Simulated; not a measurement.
# Run report: Cd2HgO3, geometry relaxation (part 1 of 2)

Cd2HgO3 (C2/m, 6 atoms in the cell), computed with DFT PBE, scalar-relativistic, plane waves, PAW.

The structure was made by a generator, so it may or may not be a known phase. The run did not end well.

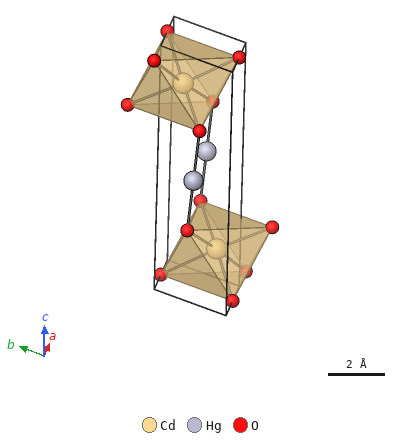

**Figure 1.** The structure as given in the input (polyhedral view of the reduced cell, seen at an oblique angle; polyhedra are completed across the faces of the cell). An atom can appear more than once, as a periodic image.

### The input
```yaml
crystal:
  lattice:
    - [2.8812150957, -1.6627088922, 0.0159206147]
    - [2.8812150957, 1.6627088922, 0.0159206147]
    - [-2.0182412037, 0.0, 8.6785041109]
  atoms:
    - { symbol: Cd, position: [0.217423717, 0.217423717, 0.1486242718] }
    - { symbol: Cd, position: [0.782576283, 0.782576283, 0.8513757282] }
    - { symbol: Hg, position: [0.0, 0.0, 0.5] }
    - { symbol: O, position: [0.928701602, 0.928701602, 0.2787706009] }
    - { symbol: O, position: [0.5, 0.5, 0.0] }
    - { symbol: O, position: [0.071298398, 0.071298398, 0.7212293991] }
basis:
  ecutwfc: 420
kpoints:
  mp_grid: { grid: [12, 12, 4] }
hamiltonian:
  xc: pbe
scf:
  occupations: { method: gaussian, width: 0.1 }
output:
  forces: true
  stress: true
  eigenvalues: true
relax:
  adjacent_minimum: "off"
  f_tol: 0.01
  max_steps: 30
  cell: { stress_tol: 0.1, fix: [volume] }
```

Command:
```bash
dft run input.yaml --threads 4 --pin off --max-ram 8192MiB --backend cpu --events-out ev --progress --plain --runs-dir out
```

### Log
```
Engine: dft, x86_64-unknown-linux-gnu
Pseudopotentials: kind: paw
Pseudopotential: Cd, paw, valence charge 20, recommended cutoff 420 eV (normal), Cd.paw
Pseudopotential: Hg, paw, valence charge 20, recommended cutoff 420 eV (normal), Hg.paw
Pseudopotential: O, paw, valence charge 6, recommended cutoff 420 eV (normal), O.paw
Functional definition: PBE
  parameter kappa = 0.804
  parameter beta = 0.06672455060314922
  exchange = pbe_x(kappa = kappa, mu = beta*pi^2/3)
  correlation = pbe_c(beta = beta)
Crystal: 6 atoms, lattice volume = 83.258 Å³
Basis set: ecut = 420 eV, 1647 PW (Γ), exchange–correlation on 48×48×120 points (8 copies of the dense FFT grid, shifted against one another)
Bands: 47, of which v1, the nominal top of the filled ones, is band 39 counted from 1 (38 counted from 0)
Symmetry: 4 space group operations
Space group: C2/m (ITA 12), of the structure as read, at distance tolerance 4.4e-5 Å
k-points: 164 of 576
Non-local potential: Cd, projectors of the file, l = 0: 3, l = 1: 2, l = 2: 2, l = 3: 1
Non-local potential: Hg, projectors of the file, l = 0: 3, l = 1: 2, l = 2: 2, l = 3: 1
Non-local potential: O, projectors of the file, l = 0: 2, l = 1: 2, l = 2: 1
PAW form: soft (Blöchl's): semilocal exchange-correlation on the pseudo side does not see the compensation charge
PAW one-centre angular grid: Cd, 590 points (default); XC on 64 Gauss nodes
PAW one-centre angular grid: Hg, 590 points (default); XC on 64 Gauss nodes
PAW one-centre angular grid: O, 110 points (default); XC on 64 Gauss nodes
Initial density: superposition of atomic densities (neutral atoms: chi_scale 0, normalization atom), corrected by the library's trained network
Initial wavefunctions: pseudopotential atomic-orbital guess
Functional: x = pbe(κ = 0.804, μ = 0.2195149727645171), c = pbe(β = 0.06672455060314922)
SCF iter   1: F=—  HF=-32021.517231 eV  |F-HF|=—  |Δ(HF+E_count)|=         —  Δρ=3.73e-3  dr2=1.97e-2  ethr=1.77e-3  ⟨swp⟩=5.3  Hψ=26505  notcnv=0  defer=77
preconditioner: auto → Resta (q_TF=auto, 2.699 Å⁻¹)  ε∞=5.8  [insulator: Δε(μ)=0.234 eV  Ē_g=13.629 eV  σ=0.100 eV  W_gap=0.86  n_scr=30 (ndim 8)  ℏωp=29.9 eV  f_vac=0.038  D(μ)=0.03/eV (n_scr^D=0)  ε∞_Penn≈5.8]
SCF iter   2: F=—  HF=-32021.516163 eV  |F-HF|=—  |Δ(HF+E_count)|=   1.07e-3  Δρ=1.87e-3  dr2=3.79e-3  ethr=2.52e-5  ⟨swp⟩=2.2  Hψ=13277  notcnv=0  defer=205
SCF iter   3: F=—  HF=-32021.515600 eV  |F-HF|=—  |Δ(HF+E_count)|=   5.63e-4  Δρ=8.67e-4  dr2=1.54e-3  ethr=4.86e-6  ⟨swp⟩=2.0  Hψ=11142  notcnv=0  defer=205
SCF iter   4: F=—  HF=-32021.515242 eV  |F-HF|=—  |Δ(HF+E_count)|=   3.58e-4  Δρ=2.28e-4  dr2=4.32e-5  ethr=1.97e-6  ⟨swp⟩=2.1  Hψ=8666  notcnv=0  defer=205
SCF iter   5: F=—  HF=-32021.515143 eV  |F-HF|=—  |Δ(HF+E_count)|=   9.91e-5  Δρ=1.14e-4  dr2=8.21e-6  ethr=5.54e-8  ⟨swp⟩=2.0  Hψ=11490  notcnv=0  defer=205
SCF iter   6: F=—  HF=-32021.515145 eV  |F-HF|=—  |Δ(HF+E_count)|=   2.36e-6  Δρ=4.87e-5  dr2=1.61e-6  ethr=1.05e-8  ⟨swp⟩=2.0  Hψ=11633  notcnv=0  defer=205
SCF iter   7: F=-32021.515146 eV  HF=-32021.515145 eV  |F-HF|=9.83e-8  |Δ(HF+E_count)|=   2.33e-7  Δρ=1.21e-5  dr2=8.36e-8  ethr=1.28e-10  ⟨swp⟩=7.8  Hψ=33451  notcnv=0
SCF 1 converged in 7 iterations: F = -32021.515146 eV  dr2 = 8.36e-8
  greatest PAW one-centre occupation: 1.000 electrons in one spin orbital (limit 2), on the Hg atom at site 2 (counted from 0), in its partial waves of l = 0
relax step   1: F+E_penalty+E_count = -32021.51514553 eV  Δ(F+E_penalty+E_count) = +0.000e0 eV  max|allowed force component| = 5.380e-1 eV/Å  Δτ_max = 0.0000 Å  P = +17.301 GPa  Ω = 83.258 Å³  fix = [volume]  reactions: volume +17.301 GPa  (7 SCF iters, dr2 threshold 1.00e-7 eV, accepted)
Basis set: ecut = 420 eV, 1651 PW (Γ), exchange–correlation on 48×48×120 points (8 copies of the dense FFT grid, shifted against one another)
Initial density: handed on by an earlier stage of this run
Initial wavefunctions: those handed on with the density
iter 1 solved again at ethr=1.45e-5 eV; its pass at ethr=3.10e-3 eV (dr2=1.13e-2 eV) is discarded
SCF iter   1: F=—  HF=-32021.566102 eV  |F-HF|=—  |Δ(HF+E_count)|=         —  Δρ=6.58e-3  dr2=1.13e-2  ethr=1.45e-5  ⟨swp⟩=2.5  Hψ=37280  notcnv=0
preconditioner: auto → Resta (q_TF=auto, 2.699 Å⁻¹)  ε∞=5.9  [insulator: Δε(μ)=0.495 eV  Ē_g=13.573 eV  σ=0.100 eV  W_gap=0.69  n_scr=30 (ndim 8)  ℏωp=29.9 eV  f_vac=0.038  D(μ)=0.10/eV (n_scr^D=0)  ε∞_Penn≈5.9]
SCF iter   2: F=—  HF=-32021.565247 eV  |F-HF|=—  |Δ(HF+E_count)|=   8.55e-4  Δρ=3.32e-3  dr2=2.59e-3  ethr=1.45e-5  ⟨swp⟩=1.9  Hψ=8365  notcnv=0
SCF iter   3: F=—  HF=-32021.565336 eV  |F-HF|=—  |Δ(HF+E_count)|=   8.87e-5  Δρ=1.04e-3  dr2=6.34e-4  ethr=3.32e-6  ⟨swp⟩=2.0  Hψ=11201  notcnv=0
SCF iter   4: F=—  HF=-32021.565280 eV  |F-HF|=—  |Δ(HF+E_count)|=   5.60e-5  Δρ=2.47e-4  dr2=4.56e-5  ethr=8.13e-7  ⟨swp⟩=2.0  Hψ=11802  notcnv=0
SCF iter   5: F=—  HF=-32021.565145 eV  |F-HF|=—  |Δ(HF+E_count)|=   1.35e-4  Δρ=7.33e-5  dr2=3.69e-6  ethr=5.84e-8  ⟨swp⟩=2.0  Hψ=11813  notcnv=0
SCF iter   6: F=—  HF=-32021.565146 eV  |F-HF|=—  |Δ(HF+E_count)|=   1.04e-6  Δρ=3.74e-5  dr2=1.00e-6  ethr=7.69e-10  ⟨swp⟩=5.9  Hψ=30845  notcnv=0
SCF iter   7: F=-32021.565146 eV  HF=-32021.565146 eV  |F-HF|=7.99e-8  |Δ(HF+E_count)|=   1.11e-7  Δρ=1.77e-5  dr2=2.02e-7  ethr=7.69e-10  ⟨swp⟩=5.0  Hψ=26726  notcnv=0
SCF 2 converged in 7 iterations: F = -32021.565146 eV  dr2 = 2.02e-7
relax step   2: F+E_penalty+E_count = -32021.56514607 eV  Δ(F+E_penalty+E_count) = -5.000e-2 eV  max|allowed force component| = 1.663e-1 eV/Å  Δτ_max = 0.0308 Å  P = +15.104 GPa  Ω = 83.258 Å³  energy of the carried Pulay correction = +2.504e-16 eV  fix = [volume]  reactions: volume +15.104 GPa  (7 SCF iters, dr2 threshold 6.00e-7 eV, accepted)
Basis set: ecut = 420 eV, 1655 PW (Γ), exchange–correlation on 48×48×120 points (8 copies of the dense FFT grid, shifted against one another)
iter 1 solved again at ethr=1.66e-6 eV; its pass at ethr=3.10e-3 eV (dr2=1.29e-3 eV) is discarded
SCF iter   1: F=—  HF=-32021.567171 eV  |F-HF|=—  |Δ(HF+E_count)|=         —  Δρ=2.15e-3  dr2=1.44e-3  ethr=1.66e-6  ⟨swp⟩=2.0  Hψ=31500  notcnv=0
preconditioner: auto → Resta (q_TF=auto, 2.699 Å⁻¹)  ε∞=5.9  [insulator: Δε(μ)=0.493 eV  Ē_g=13.576 eV  σ=0.100 eV  W_gap=0.76  n_scr=30 (ndim 8)  ℏωp=29.9 eV  f_vac=0.038  D(μ)=0.10/eV (n_scr^D=0)  ε∞_Penn≈5.9]
SCF iter   2: F=—  HF=-32021.566945 eV  |F-HF|=—  |Δ(HF+E_count)|=   2.26e-4  Δρ=1.02e-3  dr2=2.40e-4  ethr=1.66e-6  ⟨swp⟩=2.4  Hψ=12006  notcnv=0
SCF iter   3: F=—  HF=-32021.566784 eV  |F-HF|=—  |Δ(HF+E_count)|=   1.61e-4  Δρ=4.05e-4  dr2=4.83e-5  ethr=3.07e-7  ⟨swp⟩=2.0  Hψ=10945  notcnv=0
SCF iter   4: F=—  HF=-32021.566785 eV  |F-HF|=—  |Δ(HF+E_count)|=   6.45e-7  Δρ=8.37e-5  dr2=5.53e-6  ethr=6.19e-8  ⟨swp⟩=2.0  Hψ=11811  notcnv=0
SCF iter   5: F=—  HF=-32021.566786 eV  |F-HF|=—  |Δ(HF+E_count)|=   5.34e-7  Δρ=4.67e-5  dr2=1.56e-6  ethr=7.08e-9  ⟨swp⟩=2.0  Hψ=11665  notcnv=0
SCF iter   6: F=-32021.566785 eV  HF=-32021.566785 eV  |F-HF|=7.19e-9  |Δ(HF+E_count)|=   1.57e-7  Δρ=1.12e-5  dr2=1.10e-7  ethr=7.69e-10  ⟨swp⟩=5.1  Hψ=26870  notcnv=0
SCF 3 converged in 6 iterations: F = -32021.566785 eV  dr2 = 1.10e-7
relax step   3: F+E_penalty+E_count = -32021.56678549 eV  Δ(F+E_penalty+E_count) = -1.639e-3 eV  max|allowed force component| = 4.738e-2 eV/Å  Δτ_max = 0.0109 Å  P = +15.074 GPa  Ω = 83.258 Å³  energy of the carried Pulay correction = +1.669e-16 eV  fix = [volume]  reactions: volume +15.074 GPa  (6 SCF iters, dr2 threshold 6.00e-7 eV, accepted)
iter 1 solved again at ethr=4.20e-7 eV; its pass at ethr=3.10e-3 eV (dr2=3.28e-4 eV) is discarded
SCF iter   1: F=—  HF=-32021.567510 eV  |F-HF|=—  |Δ(HF+E_count)|=         —  Δρ=1.14e-3  dr2=3.44e-4  ethr=4.20e-7  ⟨swp⟩=2.2  Hψ=31067  notcnv=0
preconditioner: auto → Resta (q_TF=auto, 2.699 Å⁻¹)  ε∞=5.9  [insulator: Δε(μ)=0.492 eV  Ē_g=13.575 eV  σ=0.100 eV  W_gap=0.73  n_scr=30 (ndim 8)  ℏωp=29.9 eV  f_vac=0.037  D(μ)=0.10/eV (n_scr^D=0)  ε∞_Penn≈5.9]
SCF iter   2: F=—  HF=-32021.567454 eV  |F-HF|=—  |Δ(HF+E_count)|=   5.66e-5  Δρ=5.70e-4  dr2=8.05e-5  ethr=4.20e-7  ⟨swp⟩=2.1  Hψ=12078  notcnv=0
SCF iter   3: F=—  HF=-32021.567311 eV  |F-HF|=—  |Δ(HF+E_count)|=   1.43e-4  Δρ=8.68e-5  dr2=3.98e-6  ethr=1.03e-7  ⟨swp⟩=2.0  Hψ=12115  notcnv=0
SCF iter   4: F=—  HF=-32021.567311 eV  |F-HF|=—  |Δ(HF+E_count)|=   3.27e-7  Δρ=4.13e-5  dr2=1.17e-6  ethr=5.10e-9  ⟨swp⟩=2.0  Hψ=12137  notcnv=0
SCF iter   5: F=—  HF=-32021.567311 eV  |F-HF|=—  |Δ(HF+E_count)|=   1.39e-8  Δρ=1.78e-5  dr2=2.09e-7  ethr=1.50e-9  ⟨swp⟩=2.0  Hψ=8561  notcnv=0
SCF iter   6: F=-32021.567311 eV  HF=-32021.567311 eV  |F-HF|=5.56e-8  |Δ(HF+E_count)|=   3.32e-8  Δρ=1.00e-5  dr2=7.28e-8  ethr=1.80e-10  ⟨swp⟩=4.1  Hψ=22449  notcnv=0
SCF 4 converged in 6 iterations: F = -32021.567311 eV  dr2 = 7.28e-8
relax step   4: F+E_penalty+E_count = -32021.56731113 eV  Δ(F+E_penalty+E_count) = -5.256e-4 eV  max|allowed force component| = 2.016e-2 eV/Å  Δτ_max = 0.0079 Å  P = +15.045 GPa  Ω = 83.258 Å³  energy of the carried Pulay correction = +2.504e-16 eV  fix = [volume]  reactions: volume +15.045 GPa  (6 SCF iters, dr2 threshold 1.40e-7 eV, accepted)
Basis set: ecut = 420 eV, 1663 PW (Γ), exchange–correlation on 48×48×120 points (8 copies of the dense FFT grid, shifted against one another)
iter 1 solved again at ethr=2.98e-4 eV; its pass at ethr=3.10e-3 eV (dr2=2.33e-1 eV) is discarded
SCF iter   1: F=—  HF=-32021.612162 eV  |F-HF|=—  |Δ(HF+E_count)|=         —  Δρ=2.79e-2  dr2=2.35e-1  ethr=2.98e-4  ⟨swp⟩=2.1  Hψ=33767  notcnv=0
preconditioner: auto → Resta (q_TF=auto, 2.699 Å⁻¹)  ε∞=5.9  [insulator: Δε(μ)=0.370 eV  Ē_g=13.490 eV  σ=0.100 eV  W_gap=0.85  n_scr=32 (ndim 8)  ℏωp=29.9 eV  f_vac=0.028  D(μ)=0.11/eV (n_scr^D=0)  ε∞_Penn≈5.9]
SCF iter   2: F=—  HF=-32021.571348 eV  |F-HF|=—  |Δ(HF+E_count)|=   4.08e-2  Δρ=1.33e-2  dr2=4.81e-2  ethr=2.98e-4  ⟨swp⟩=2.0  Hψ=10378  notcnv=0
SCF iter   3: F=—  HF=-32021.569801 eV  |F-HF|=—  |Δ(HF+E_count)|=   1.55e-3  Δρ=4.40e-3  dr2=7.17e-3  ethr=6.17e-5  ⟨swp⟩=2.4  Hψ=12780  notcnv=0  defer=2
SCF iter   4: F=—  HF=-32021.569925 eV  |F-HF|=—  |Δ(HF+E_count)|=   1.24e-4  Δρ=1.13e-3  dr2=7.36e-4  ethr=9.20e-6  ⟨swp⟩=2.0  Hψ=12699  notcnv=0  defer=2
SCF iter   5: F=—  HF=-32021.570193 eV  |F-HF|=—  |Δ(HF+E_count)|=   2.67e-4  Δρ=8.14e-4  dr2=4.99e-4  ethr=9.44e-7  ⟨swp⟩=2.0  Hψ=11994  notcnv=0  defer=2
SCF iter   6: F=—  HF=-32021.570121 eV  |F-HF|=—  |Δ(HF+E_count)|=   7.20e-5  Δρ=1.63e-4  dr2=1.42e-5  ethr=6.40e-7  ⟨swp⟩=2.0  Hψ=11598  notcnv=0  defer=2
SCF iter   7: F=—  HF=-32021.570116 eV  |F-HF|=—  |Δ(HF+E_count)|=   4.21e-6  Δρ=2.99e-5  dr2=5.93e-7  ethr=1.82e-8  ⟨swp⟩=2.0  Hψ=11737  notcnv=0  defer=2
SCF iter   8: F=—  HF=-32021.570117 eV  |F-HF|=—  |Δ(HF+E_count)|=   4.09e-7  Δρ=7.87e-6  dr2=5.40e-8  ethr=7.60e-10  ⟨swp⟩=2.0  Hψ=11592  notcnv=0  defer=2
SCF iter   9: F=-32021.570117 eV  HF=-32021.570117 eV  |F-HF|=2.51e-9  |Δ(HF+E_count)|=   3.41e-8  Δρ=3.59e-6  dr2=9.43e-9  ethr=4.62e-11  ⟨swp⟩=7.2  Hψ=29897  notcnv=0
SCF 5 converged in 9 iterations: F = -32021.570117 eV  dr2 = 9.43e-9
  greatest PAW one-centre occupation: 1.000 electrons in one spin orbital (limit 2), on the Cd atom at site 1 (counted from 0), in its partial waves of l = 1
relax step   5: F+E_penalty+E_count = -32021.57011693 eV  Δ(F+E_penalty+E_count) = -2.806e-3 eV  max|allowed force component| = 8.686e-1 eV/Å  Δτ_max = 0.1951 Å  P = +13.401 GPa  Ω = 83.258 Å³  energy of the carried Pulay correction = +1.669e-16 eV  fix = [volume]  reactions: volume +13.401 GPa  (9 SCF iters, dr2 threshold 3.61e-8 eV, accepted)
Basis set: ecut = 420 eV, 1633 PW (Γ), exchange–correlation on 48×48×120 points (8 copies of the dense FFT grid, shifted against one another)
iter 1 solved again at ethr=4.35e-4 eV; its pass at ethr=3.10e-3 eV (dr2=3.39e-1 eV) is discarded
SCF iter   1: F=—  HF=-32021.483206 eV  |F-HF|=—  |Δ(HF+E_count)|=         —  Δρ=3.27e-2  dr2=3.40e-1  ethr=4.35e-4  ⟨swp⟩=1.9  Hψ=39333  notcnv=0
preconditioner: auto → Resta (q_TF=auto, 2.699 Å⁻¹)  ε∞=6.0  [insulator: Δε(μ)=0.151 eV  Ē_g=13.360 eV  σ=0.100 eV  W_gap=0.71  n_scr=32 (ndim 8)  ℏωp=29.9 eV  f_vac=0.028  D(μ)=0.17/eV (n_scr^D=0)  ε∞_Penn≈6.0]
SCF iter   2: F=—  HF=-32021.430837 eV  |F-HF|=—  |Δ(HF+E_count)|=   5.24e-2  Δρ=1.52e-2  dr2=6.18e-2  ethr=4.35e-4  ⟨swp⟩=2.0  Hψ=11599  notcnv=0
SCF iter   3: F=—  HF=-32021.428330 eV  |F-HF|=—  |Δ(HF+E_count)|=   2.51e-3  Δρ=6.55e-3  dr2=1.16e-2  ethr=7.93e-5  ⟨swp⟩=2.6  Hψ=13172  notcnv=0  defer=17
SCF iter   4: F=—  HF=-32021.429617 eV  |F-HF|=—  |Δ(HF+E_count)|=   1.29e-3  Δρ=1.38e-3  dr2=1.33e-3  ethr=1.49e-5  ⟨swp⟩=2.0  Hψ=11620  notcnv=0  defer=17
SCF iter   5: F=—  HF=-32021.429741 eV  |F-HF|=—  |Δ(HF+E_count)|=   1.24e-4  Δρ=7.54e-4  dr2=4.08e-4  ethr=1.70e-6  ⟨swp⟩=2.0  Hψ=11350  notcnv=0  defer=17
SCF iter   6: F=—  HF=-32021.429709 eV  |F-HF|=—  |Δ(HF+E_count)|=   3.22e-5  Δρ=1.72e-4  dr2=1.82e-5  ethr=5.23e-7  ⟨swp⟩=2.0  Hψ=11326  notcnv=0  defer=17
SCF iter   7: F=—  HF=-32021.429721 eV  |F-HF|=—  |Δ(HF+E_count)|=   1.19e-5  Δρ=4.37e-5  dr2=1.20e-6  ethr=2.34e-8  ⟨swp⟩=2.0  Hψ=11122  notcnv=0  defer=17
SCF iter   8: F=-32021.429721 eV  HF=-32021.429721 eV  |F-HF|=4.40e-8  |Δ(HF+E_count)|=   3.12e-7  Δρ=9.06e-6  dr2=5.76e-8  ethr=7.69e-10  ⟨swp⟩=8.1  Hψ=32004  notcnv=0
SCF 6 converged in 8 iterations: F = -32021.429721 eV  dr2 = 5.76e-8
relax step   6: F+E_penalty+E_count = -32021.42972112 eV  Δ(F+E_penalty+E_count) = +1.404e-1 eV  max|allowed force component| = 1.812e0 eV/Å  Δτ_max = 0.1894 Å  P = +12.106 GPa  Ω = 83.258 Å³  energy of the carried Pulay correction = +8.345e-17 eV  fix = [volume]  (8 SCF iters, dr2 threshold 6.00e-7 eV, rejected (line search))
iter 1 solved again at ethr=2.00e-4 eV; its pass at ethr=3.10e-3 eV (dr2=1.56e-1 eV) is discarded
SCF iter   1: F=—  HF=-32021.657072 eV  |F-HF|=—  |Δ(HF+E_count)|=         —  Δρ=2.29e-2  dr2=1.57e-1  ethr=2.00e-4  ⟨swp⟩=2.0  Hψ=33149  notcnv=0
preconditioner: auto → Resta (q_TF=auto, 2.699 Å⁻¹)  ε∞=5.9  [insulator: Δε(μ)=0.177 eV  Ē_g=13.475 eV  σ=0.100 eV  W_gap=0.73  n_scr=32 (ndim 8)  ℏωp=29.9 eV  f_vac=0.020  D(μ)=0.05/eV (n_scr^D=0)  ε∞_Penn≈5.9]
SCF iter   2: F=—  HF=-32021.634681 eV  |F-HF|=—  |Δ(HF+E_count)|=   2.24e-2  Δρ=1.11e-2  dr2=2.81e-2  ethr=2.00e-4  ⟨swp⟩=2.0  Hψ=10347  notcnv=0
SCF iter   3: F=—  HF=-32021.634610 eV  |F-HF|=—  |Δ(HF+E_count)|=   7.01e-5  Δρ=4.17e-3  dr2=5.27e-3  ethr=3.60e-5  ⟨swp⟩=2.2  Hψ=11574  notcnv=0
SCF iter   4: F=—  HF=-32021.634755 eV  |F-HF|=—  |Δ(HF+E_count)|=   1.44e-4  Δρ=8.69e-4  dr2=5.88e-4  ethr=6.75e-6  ⟨swp⟩=2.1  Hψ=11688  notcnv=0
SCF iter   5: F=—  HF=-32021.634799 eV  |F-HF|=—  |Δ(HF+E_count)|=   4.44e-5  Δρ=4.64e-4  dr2=1.51e-4  ethr=7.54e-7  ⟨swp⟩=2.0  Hψ=11779  notcnv=0
SCF iter   6: F=—  HF=-32021.634790 eV  |F-HF|=—  |Δ(HF+E_count)|=   8.59e-6  Δρ=1.21e-4  dr2=1.21e-5  ethr=1.94e-7  ⟨swp⟩=2.0  Hψ=11669  notcnv=0
SCF iter   7: F=—  HF=-32021.634757 eV  |F-HF|=—  |Δ(HF+E_count)|=   3.33e-5  Δρ=4.16e-5  dr2=1.16e-6  ethr=1.55e-8  ⟨swp⟩=2.2  Hψ=10866  notcnv=0
SCF iter   8: F=—  HF=-32021.634764 eV  |F-HF|=—  |Δ(HF+E_count)|=   6.56e-6  Δρ=7.70e-6  dr2=4.31e-8  ethr=1.48e-9  ⟨swp⟩=2.0  Hψ=11425  notcnv=0
SCF iter   9: F=—  HF=-32021.634764 eV  |F-HF|=—  |Δ(HF+E_count)|=   2.34e-8  Δρ=2.97e-6  dr2=6.49e-9  ethr=5.53e-11  ⟨swp⟩=2.0  Hψ=11981  notcnv=0
SCF iter  10: F=—  HF=-32021.634764 eV  |F-HF|=—  |Δ(HF+E_count)|=   2.73e-9  Δρ=1.03e-6  dr2=8.30e-10  ethr=8.33e-12  ⟨swp⟩=2.0  Hψ=13199  notcnv=0
SCF iter  11: F=-32021.634764 eV  HF=-32021.634764 eV  |F-HF|=4.37e-11  |Δ(HF+E_count)|=  1.89e-10  Δρ=2.58e-7  dr2=5.36e-11  ethr=1.00e-12  ⟨swp⟩=6.7  Hψ=29158  notcnv=0
SCF 7 converged in 11 iterations: F = -32021.634764 eV  dr2 = 5.36e-11
relax step   7: F+E_penalty+E_count = -32021.63476368 eV  Δ(F+E_penalty+E_count) = -6.465e-2 eV  max|allowed force component| = 5.824e-1 eV/Å  Δτ_max = 0.0999 Å  P = +12.544 GPa  Ω = 83.258 Å³  energy of the carried Pulay correction = +8.345e-17 eV  fix = [volume]  reactions: volume +12.544 GPa  (11 SCF iters, accepted)
iter 1 solved again at ethr=5.86e-5 eV; its pass at ethr=3.10e-3 eV (dr2=4.57e-2 eV) is discarded
```

Cost: the PBE fixed-volume relaxation behind this (6 atoms in its input) was stopped at its time limit after 69 s of wall time on 4 threads of Intel Xeon Platinum 8375C (Ice Lake), with a peak memory of 0.81 GiB. The host was shared, and the program was a development build.
